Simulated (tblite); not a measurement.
# Geometry relaxation of CH6Ge2O

CH6Ge2O, multiplicity 3, SMILES C[O][Ge][GeH3], computed with GFN2-xTB geometry optimisation, gas phase (tblite 0.8.0).

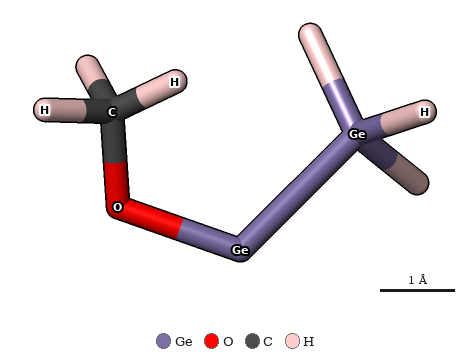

**Figure 1.** The structure as given in the input (stick view, seen at a tilt). Sticks mark near contacts.

Input file
```
{"job": {"kind": "relax", "xc": "GFN2-xTB", "basis": "xTB"}, "charge": 0, "multiplicity": 3}
Ge     0.367129    -0.352209     1.289698
Ge     1.837733     0.284135    -0.453725
O     -1.216603    -0.920262     0.755238
C     -1.707444    -0.200848    -0.303302
H      3.184664    -0.447701    -0.233657
H      1.277472     0.016220    -1.889436
H      2.040043     1.825048    -0.294147
H     -1.701235    -0.876863    -1.187297
H     -2.832863    -0.043355    -0.074633
H     -1.252923     0.761103    -0.500703
```

The first line tells a small driver script what to run in tblite; the rest is the geometry in Å.

Run on 1 CPU thread, shared host.

Command:
```bash
OMP_NUM_THREADS=1 python <driver script> task.json out
```

The program's output
```
step      E/eV     max force
  0    -354.74535    3.316
  1    -354.92865    1.554
  2    -355.01217    1.068
  3    -355.08202    0.963
  4    -355.14408    0.587
  5    -355.16517    0.517
  6    -355.18668    0.397
  7    -355.20028    0.426
  8    -355.20983    0.285
  9    -355.21521    0.207
 10    -355.21862    0.176
 11    -355.22121    0.182
 12    -355.22374    0.168
 13    -355.22646    0.173
 14    -355.22971    0.158
 15    -355.23404    0.212
 16    -355.24051    0.261
 17    -355.24929    0.279
 18    -355.25898    0.277
 19    -355.26846    0.244
 20    -355.27564    0.240
 21    -355.28200    0.217
 22    -355.28675    0.196
 23    -355.29021    0.141
 24    -355.29211    0.112
 25    -355.29325    0.113
 26    -355.29437    0.109
 27    -355.29544    0.114
 28    -355.29633    0.066
 29    -355.29691    0.059
 30    -355.29737    0.058
 31    -355.29790    0.083
 32    -355.29847    0.081
 33    -355.29907    0.072
 34    -355.29970    0.075
 35    -355.30039    0.105
 36    -355.30119    0.125
 37    -355.30214    0.123
 38    -355.30314    0.099
 39    -355.30394    0.077
 40    -355.30469    0.086
 41    -355.30560    0.111
 42    -355.30654    0.117
 43    -355.30734    0.084
 44    -355.30795    0.067
 45    -355.30848    0.077
 46    -355.30911    0.078
 47    -355.31012    0.098
 48    -355.31168    0.099
 49    -355.31343    0.191
 50    -355.31458    0.118
 51    -355.31626    0.077
 52    -355.31732    0.065
 53    -355.31773    0.048
 54    -355.31809    0.052
 55    -355.31842    0.057
 56    -355.31872    0.063
 57    -355.31916    0.069
 58    -355.31979    0.076
 59    -355.32061    0.078
 60    -355.32146    0.077
 61    -355.32216    0.061
 62    -355.32269    0.064
 63    -355.32319    0.081
 64    -355.32373    0.079
 65    -355.32431    0.055
 66    -355.32477    0.039
 67    -355.32499    0.027
 68    -355.32508    0.029
 69    -355.32516    0.030
 70    -355.32527    0.035
 71    -355.32539    0.023
 72    -355.32549    0.023
 73    -355.32556    0.021
 74    -355.32562    0.019
 75    -355.32567    0.022
 76    -355.32575    0.023
 77    -355.32583    0.022
 78    -355.32595    0.028
 79    -355.32610    0.033
 80    -355.32630    0.039
 81    -355.32655    0.045
 82    -355.32688    0.068
 83    -355.32727    0.078
 84    -355.32759    0.053
 85    -355.32774    0.028
 86    -355.32782    0.025
 87    -355.32790    0.028
 88    -355.32805    0.041
 89    -355.32834    0.071
 90    -355.32891    0.106
 91    -355.32991    0.135
 92    -355.33136    0.137
 93    -355.33338    0.136
 94    -355.33369    0.263
 95    -355.33789    0.181
 96    -355.33983    0.096
 97    -355.34125    0.087
 98    -355.34275    0.119
 99    -355.34379    0.087
100    -355.34480    0.052
101    -355.34661    0.064
102    -355.34710    0.055
103    -355.34759    0.052
104    -355.34815    0.050
105    -355.34879    0.052
106    -355.34934    0.058
107    -355.34977    0.065
108    -355.35010    0.064
109    -355.35039    0.050
110    -355.35062    0.024
111    -355.35074    0.020
112    -355.35078    0.016
113    -355.35080    0.012
114    -355.35082    0.007
```

Trajectory as extended XYZ (Å, eV, eV/Å), 21 of the 30 frames kept, from step=0 to step=114
```
10
Properties=species:S:1:pos:R:3:forces:R:3 step=0 energy=-354.74535
Ge    0.3671   -0.3522    1.2897    0.7050  -0.1370   1.8330
Ge    1.8377    0.2841   -0.4537   -0.0530   0.0080  -0.5990
O    -1.2166   -0.9203    0.7552    0.1530  -0.1680   0.0420
C    -1.7074   -0.2008   -0.3033   -3.1370  -0.9260  -0.5440
H     3.1847   -0.4477   -0.2337   -0.0790   0.3990  -0.2650
H     1.2775    0.0162   -1.8894    0.3610   0.1710   0.3100
H     2.0400    1.8250   -0.2941    0.3010  -0.3400  -0.2680
H    -1.7012   -0.8769   -1.1873    0.2100   0.6670   0.0610
H    -2.8329   -0.0434   -0.0746    1.2940   0.1510  -0.4510
H    -1.2529    0.7611   -0.5007    0.2450   0.1760  -0.1190
10
Properties=species:S:1:pos:R:3:forces:R:3 step=4 energy=-355.14408
Ge    0.4141   -0.3735    1.4759   -0.3370  -0.1570   0.1480
Ge    1.8259    0.2804   -0.4810   -0.1310  -0.0910   0.5650
O    -1.2070   -0.9196    0.7374    0.3040   0.0570   0.0680
C    -1.7972   -0.2285   -0.3228    0.4070   0.0370   0.2010
H     3.1766   -0.3973   -0.2725    0.0620   0.1500  -0.2150
H     1.3165    0.0342   -1.8708    0.0440   0.0040  -0.2420
H     2.0784    1.7849   -0.3319    0.1570  -0.0340  -0.1940
H    -1.6995   -0.8361   -1.2208   -0.2080  -0.0800  -0.1970
H    -2.8367   -0.0175   -0.0970   -0.2580  -0.0580  -0.0350
H    -1.2751    0.7183   -0.5084   -0.0410   0.1740  -0.0980
10
Properties=species:S:1:pos:R:3:forces:R:3 step=12 energy=-355.22374
Ge    0.3533   -0.4071    1.5895   -0.0190   0.0470  -0.0270
Ge    1.7964    0.2563   -0.4168    0.1230   0.0400   0.1080
O    -1.1611   -0.9125    0.7013    0.1370  -0.0370   0.0140
C    -1.7879   -0.2156   -0.3301   -0.0190  -0.0570   0.0270
H     3.2024   -0.3533   -0.3381    0.0230  -0.0190  -0.0240
H     1.3451    0.0399   -1.8581   -0.0720  -0.0560   0.0080
H     2.1234    1.7680   -0.3867   -0.0260  -0.0160   0.0110
H    -1.7393   -0.8314   -1.2313   -0.0100   0.0230  -0.1320
H    -2.8372   -0.0454   -0.0869   -0.0960   0.0540   0.0550
H    -1.2990    0.7463   -0.5346   -0.0400   0.0210  -0.0390
10
Properties=species:S:1:pos:R:3:forces:R:3 step=16 energy=-355.24051
Ge    0.3142   -0.3884    1.6260    0.1420   0.1190  -0.0660
Ge    1.8419    0.2588   -0.3763   -0.1720  -0.1150   0.0090
O    -1.1075   -0.9261    0.6414   -0.0050   0.0670  -0.1320
C    -1.7993   -0.2142   -0.3444   -0.0400  -0.0130  -0.0150
H     3.2399   -0.3512   -0.3802    0.1400  -0.0330   0.0120
H     1.3235    0.0123   -1.7978   -0.0500  -0.0480   0.1090
H     2.1276    1.7628   -0.4017    0.0530   0.1220   0.0520
H    -1.7626   -0.8188   -1.2622   -0.1850   0.1590   0.0910
H    -2.8432   -0.0559   -0.0339    0.1940  -0.0770  -0.1400
H    -1.3385    0.7661   -0.5628   -0.0770  -0.1790   0.0800
10
Properties=species:S:1:pos:R:3:forces:R:3 step=24 energy=-355.29211
Ge    0.3087   -0.2816    1.5988   -0.0210  -0.0350  -0.0540
Ge    1.9128    0.2456   -0.3000   -0.0080   0.0170   0.0490
O    -0.9859   -0.9334    0.4881    0.0160   0.0410  -0.0440
C    -1.8175   -0.2171   -0.3790   -0.0410   0.0060   0.0060
H     3.3311   -0.3519   -0.4336   -0.0370   0.0480   0.0240
H     1.2350   -0.0801   -1.6172   -0.0240  -0.0120  -0.0370
H     2.1544    1.7669   -0.3828    0.0880  -0.0340  -0.0020
H    -1.9013   -0.7688   -1.3229    0.0600   0.0290   0.0660
H    -2.8240   -0.1199    0.0424    0.0440   0.0120   0.0320
H    -1.4173    0.7856   -0.5857   -0.0770  -0.0700  -0.0410
10
Properties=species:S:1:pos:R:3:forces:R:3 step=28 energy=-355.29633
Ge    0.3010   -0.2799    1.5933    0.0310  -0.0150   0.0090
Ge    1.9163    0.2459   -0.2844   -0.0310  -0.0020  -0.0550
O    -0.9657   -0.9257    0.4600    0.0120  -0.0250   0.0230
C    -1.8237   -0.2156   -0.3825    0.0040  -0.0130   0.0000
H     3.3323   -0.3363   -0.4379    0.0180  -0.0300   0.0400
H     1.2243   -0.0917   -1.5964    0.0070   0.0160   0.0190
H     2.1821    1.7567   -0.3845    0.0440   0.0480   0.0020
H    -1.9127   -0.7647   -1.3226   -0.0150  -0.0400  -0.0470
H    -2.8183   -0.1305    0.0622   -0.0330   0.0130   0.0340
H    -1.4396    0.7871   -0.5992   -0.0360   0.0480  -0.0250
10
Properties=species:S:1:pos:R:3:forces:R:3 step=36 energy=-355.30119
Ge    0.3221   -0.2948    1.5876   -0.0370   0.0050  -0.0420
Ge    1.9204    0.2656   -0.2883   -0.0080  -0.0230  -0.0470
O    -0.9523   -0.9147    0.4409    0.0430   0.0340   0.0030
C    -1.8375   -0.2184   -0.3866   -0.0150  -0.0280   0.0310
H     3.3285   -0.3512   -0.4007   -0.0200  -0.0260   0.0020
H     1.2181   -0.0813   -1.5990    0.0830   0.0650   0.0680
H     2.2429    1.7718   -0.3883   -0.0070  -0.0050  -0.0210
H    -1.9420   -0.7799   -1.3190   -0.0100  -0.0020  -0.0250
H    -2.8217   -0.1443    0.0828   -0.0440   0.0040   0.0270
H    -1.4825    0.7925   -0.6214    0.0160  -0.0250   0.0040
10
Properties=species:S:1:pos:R:3:forces:R:3 step=40 energy=-355.30469
Ge    0.3239   -0.3002    1.5779    0.0360   0.0590  -0.0170
Ge    1.9405    0.2837   -0.2842   -0.0040   0.0000   0.0860
O    -0.9245   -0.8949    0.4042   -0.0430  -0.0690  -0.0020
C    -1.8581   -0.2240   -0.3881   -0.0060  -0.0020  -0.0300
H     3.3267   -0.3792   -0.3738   -0.0110   0.0020  -0.0140
H     1.2321   -0.0550   -1.5804    0.0410   0.0280  -0.0490
H     2.2945    1.7831   -0.4037    0.0040  -0.0320  -0.0050
H    -1.9858   -0.7900   -1.3155   -0.0080  -0.0150  -0.0100
H    -2.8292   -0.1670    0.1137    0.0260   0.0190   0.0290
H    -1.5240    0.7888   -0.6420   -0.0360   0.0110   0.0120
10
Properties=species:S:1:pos:R:3:forces:R:3 step=48 energy=-355.31168
Ge    0.3207   -0.2568    1.5249   -0.0440   0.0090  -0.0110
Ge    1.9824    0.3196   -0.2690   -0.0080  -0.0080  -0.0010
O    -0.8952   -0.8951    0.3242    0.0520   0.0560   0.0470
C    -1.9041   -0.2443   -0.3890   -0.0150  -0.0330  -0.0340
H     3.3178   -0.4370   -0.3104    0.0230   0.0130  -0.0140
H     1.3005    0.0223   -1.5851    0.0150  -0.0150  -0.0700
H     2.4262    1.7889   -0.4091    0.0250   0.0030   0.0470
H    -2.0968   -0.8187   -1.2974   -0.0110  -0.0380  -0.0660
H    -2.8268   -0.2110    0.1936   -0.0730   0.0320   0.0590
H    -1.6287    0.7776   -0.6747    0.0370  -0.0190   0.0440
10
Properties=species:S:1:pos:R:3:forces:R:3 step=52 energy=-355.31732
Ge    0.3014   -0.2157    1.4975    0.0300   0.0180   0.0060
Ge    1.9907    0.3321   -0.2912   -0.0190  -0.0180   0.0040
O    -0.9029   -0.9046    0.3194   -0.0020   0.0090  -0.0110
C    -1.9288   -0.2654   -0.3807   -0.0570   0.0300   0.0020
H     3.3071   -0.4575   -0.2756    0.0230  -0.0150  -0.0330
H     1.3700    0.0763   -1.6523    0.0230  -0.0140  -0.0010
H     2.4968    1.7831   -0.3800   -0.0030   0.0250   0.0390
H    -2.1444   -0.8418   -1.2848    0.0170  -0.0200   0.0170
H    -2.8386   -0.2165    0.2245   -0.0370  -0.0310   0.0150
H    -1.6552    0.7551   -0.6688    0.0260   0.0160  -0.0370
10
Properties=species:S:1:pos:R:3:forces:R:3 step=56 energy=-355.31872
Ge    0.2969   -0.1940    1.4863    0.0100  -0.0110  -0.0020
Ge    1.9949    0.3299   -0.2948    0.0320   0.0050   0.0000
O    -0.9055   -0.9054    0.3137   -0.0060   0.0300   0.0300
C    -1.9397   -0.2668   -0.3785    0.0380  -0.0070   0.0030
H     3.3134   -0.4648   -0.2789   -0.0100   0.0070  -0.0270
H     1.3886    0.0815   -1.6646    0.0180  -0.0010   0.0020
H     2.5062    1.7848   -0.3600   -0.0160  -0.0230   0.0250
H    -2.1562   -0.8476   -1.2794   -0.0090  -0.0040   0.0090
H    -2.8450   -0.2235    0.2352    0.0010   0.0110  -0.0220
H    -1.6576    0.7512   -0.6711   -0.0600  -0.0060  -0.0190
10
Properties=species:S:1:pos:R:3:forces:R:3 step=64 energy=-355.32373
Ge    0.2999   -0.1354    1.4500    0.0180   0.0090   0.0010
Ge    2.0382    0.3332   -0.3092    0.0190  -0.0140   0.0330
O    -0.9110   -0.8663    0.3046   -0.0480   0.0330  -0.0540
C    -1.9888   -0.2836   -0.3730    0.0160   0.0060   0.0210
H     3.3277   -0.5054   -0.2924    0.0210   0.0120   0.0090
H     1.5028    0.1442   -1.7154   -0.0410   0.0260  -0.0230
H     2.5824    1.7734   -0.2756    0.0070  -0.0280  -0.0050
H    -2.2246   -0.9039   -1.2429    0.0240   0.0050   0.0300
H    -2.8700   -0.2446    0.2743   -0.0220  -0.0060  -0.0100
H    -1.7607    0.7336   -0.7124    0.0050  -0.0430  -0.0030
10
Properties=species:S:1:pos:R:3:forces:R:3 step=68 energy=-355.32508
Ge    0.3043   -0.1174    1.4299   -0.0010   0.0080   0.0010
Ge    2.0651    0.3369   -0.3026   -0.0050  -0.0090  -0.0110
O    -0.9010   -0.8348    0.2688    0.0130  -0.0170   0.0200
C    -2.0152   -0.2894   -0.3743   -0.0010   0.0020  -0.0010
H     3.3421   -0.5208   -0.2859    0.0130  -0.0010   0.0000
H     1.5244    0.1737   -1.7129   -0.0100   0.0220   0.0120
H     2.6382    1.7642   -0.2544    0.0060  -0.0100  -0.0040
H    -2.2630   -0.9303   -1.2249    0.0000   0.0010  -0.0010
H    -2.8753   -0.2624    0.3015   -0.0170  -0.0020  -0.0040
H    -1.8236    0.7255   -0.7371    0.0020   0.0050  -0.0130
10
Properties=species:S:1:pos:R:3:forces:R:3 step=76 energy=-355.32575
Ge    0.3033   -0.1084    1.4330    0.0040   0.0060   0.0100
Ge    2.0643    0.3253   -0.3058    0.0030   0.0160  -0.0050
O    -0.9118   -0.8386    0.2925   -0.0080  -0.0020  -0.0010
C    -2.0118   -0.2890   -0.3728   -0.0080  -0.0040  -0.0050
H     3.3536   -0.5180   -0.3007   -0.0120  -0.0060  -0.0130
H     1.5150    0.1846   -1.7159    0.0000  -0.0010   0.0130
H     2.6260    1.7554   -0.2465    0.0120   0.0010   0.0030
H    -2.2488   -0.9324   -1.2247    0.0070  -0.0010  -0.0050
H    -2.8845   -0.2575    0.2873    0.0020   0.0120  -0.0070
H    -1.8095    0.7238   -0.7385   -0.0010  -0.0200   0.0100
10
Properties=species:S:1:pos:R:3:forces:R:3 step=80 energy=-355.32630
Ge    0.3025   -0.0915    1.4304   -0.0040   0.0100   0.0000
Ge    2.0742    0.3269   -0.3083   -0.0330   0.0060   0.0080
O    -0.9275   -0.8358    0.3157    0.0230  -0.0180  -0.0230
C    -2.0186   -0.2952   -0.3719    0.0030  -0.0040   0.0070
H     3.3548   -0.5284   -0.3205   -0.0030  -0.0130  -0.0170
H     1.5162    0.2091   -1.7176    0.0040   0.0000   0.0110
H     2.6466    1.7496   -0.2295    0.0170   0.0090   0.0010
H    -2.2446   -0.9449   -1.2224    0.0050  -0.0240   0.0300
H    -2.8964   -0.2559    0.2806   -0.0160   0.0090  -0.0320
H    -1.8114    0.7113   -0.7484    0.0050   0.0250   0.0140
10
Properties=species:S:1:pos:R:3:forces:R:3 step=88 energy=-355.32805
Ge    0.2896   -0.0428    1.4225    0.0130   0.0210   0.0210
Ge    2.0913    0.3362   -0.3034   -0.0320   0.0240  -0.0080
O    -0.9532   -0.8321    0.3575    0.0210   0.0010  -0.0040
C    -2.0281   -0.3106   -0.3696   -0.0280  -0.0100  -0.0110
H     3.3414   -0.5623   -0.3806    0.0020  -0.0230   0.0000
H     1.5096    0.2781   -1.7081   -0.0080   0.0060  -0.0010
H     2.7178    1.7352   -0.1924   -0.0090  -0.0200   0.0100
H    -2.2323   -0.9883   -1.2030    0.0040  -0.0060  -0.0120
H    -2.9267   -0.2540    0.2537    0.0290   0.0000   0.0040
H    -1.8135    0.6858   -0.7686    0.0080   0.0060   0.0000
10
Properties=species:S:1:pos:R:3:forces:R:3 step=92 energy=-355.33136
Ge    0.2615    0.0732    1.4340    0.0590   0.0190  -0.0360
Ge    2.0902    0.3465   -0.3115   -0.1050   0.0690   0.0540
O    -0.9617   -0.8053    0.4127    0.0610   0.0570   0.0510
C    -2.0246   -0.3408   -0.3703    0.0880  -0.0080   0.0040
H     3.2435   -0.6655   -0.4741    0.0180   0.0130  -0.0040
H     1.5026    0.4473   -1.7127   -0.0210  -0.0210  -0.0290
H     2.8142    1.6876   -0.1145    0.0060  -0.0840   0.0280
H    -2.1806   -1.0725   -1.1656   -0.1030   0.0040  -0.0450
H    -2.9353   -0.2605    0.2306   -0.0120  -0.0330  -0.0310
H    -1.8138    0.6352   -0.8207    0.0100  -0.0160   0.0070
10
Properties=species:S:1:pos:R:3:forces:R:3 step=100 energy=-355.34480
Ge    0.2549    0.2150    1.5008    0.0060   0.0130  -0.0230
Ge    1.9832    0.3634   -0.3108    0.0470   0.0080  -0.0190
O    -0.8901   -0.7496    0.4576    0.0150  -0.0190   0.0170
C    -1.9372   -0.3686   -0.3837    0.0060   0.0150  -0.0290
H     3.0072   -0.7651   -0.5838   -0.0340   0.0220   0.0050
H     1.3763    0.6082   -1.6949    0.0160   0.0110   0.0370
H     2.8751    1.5789   -0.0293   -0.0240  -0.0330  -0.0100
H    -2.0610   -1.1417   -1.1466   -0.0150  -0.0240   0.0060
H    -2.8693   -0.2820    0.1810   -0.0430  -0.0140   0.0130
H    -1.7432    0.5868   -0.8822    0.0260   0.0200   0.0040
10
Properties=species:S:1:pos:R:3:forces:R:3 step=104 energy=-355.34815
Ge    0.2440    0.3183    1.4916   -0.0300  -0.0200  -0.0120
Ge    1.9663    0.3821   -0.3176   -0.0140   0.0450   0.0170
O    -0.8772   -0.7271    0.4882    0.0110   0.0110   0.0170
C    -1.9170   -0.3955   -0.3836   -0.0050   0.0090   0.0080
H     2.8569   -0.8297   -0.6437    0.0170   0.0010  -0.0140
H     1.3827    0.7560   -1.6819    0.0170  -0.0050  -0.0070
H     2.9508    1.5026    0.0200   -0.0040  -0.0360  -0.0090
H    -2.0267   -1.2046   -1.1108    0.0280   0.0020  -0.0190
H    -2.8607   -0.2992    0.1615   -0.0120   0.0160   0.0300
H    -1.7233    0.5425   -0.9156   -0.0080  -0.0240  -0.0130
10
Properties=species:S:1:pos:R:3:forces:R:3 step=112 energy=-355.35078
Ge    0.2281    0.4214    1.4201   -0.0050  -0.0030   0.0000
Ge    1.9988    0.4077   -0.3435    0.0000  -0.0020  -0.0030
O    -0.8892   -0.6807    0.4830    0.0090   0.0130   0.0040
C    -1.9682   -0.4245   -0.3671   -0.0040  -0.0060   0.0100
H     2.7956   -0.8656   -0.6744    0.0010  -0.0020  -0.0010
H     1.5675    0.8929   -1.7353    0.0050   0.0020   0.0050
H     3.0538    1.4077    0.1194   -0.0030   0.0010  -0.0030
H    -2.0767   -1.2773   -1.0429   -0.0060   0.0020  -0.0090
H    -2.8930   -0.3200    0.2093   -0.0010   0.0010  -0.0050
H    -1.8208    0.4837   -0.9607    0.0040  -0.0050   0.0030
10
Properties=species:S:1:pos:R:3:forces:R:3 step=114 energy=-355.35082
Ge    0.2264    0.4294    1.4143    0.0010   0.0000  -0.0010
Ge    2.0017    0.4093   -0.3463   -0.0030  -0.0030   0.0020
O    -0.8906   -0.6774    0.4836    0.0000   0.0060  -0.0010
C    -1.9721   -0.4271   -0.3652   -0.0030  -0.0040   0.0020
H     2.7907   -0.8685   -0.6771    0.0020  -0.0020  -0.0010
H     1.5843    0.9038   -1.7390    0.0010   0.0020   0.0000
H     3.0598    1.4006    0.1265    0.0000   0.0030  -0.0010
H    -2.0808   -1.2824   -1.0382   -0.0040   0.0040   0.0030
H    -2.8960   -0.3211    0.2125    0.0030  -0.0030  -0.0060
H    -1.8273    0.4787   -0.9631    0.0030  -0.0020   0.0030
```

Summary

| quantity | value |
| --- | --- |
| outcome | converged |
| total energy | −355.3508 eV |
| wall time | 0.98 s |
| peak memory | 0.18 GiB |

Hardware: one thread of AMD EPYC 9R45. The machine was shared with other jobs.
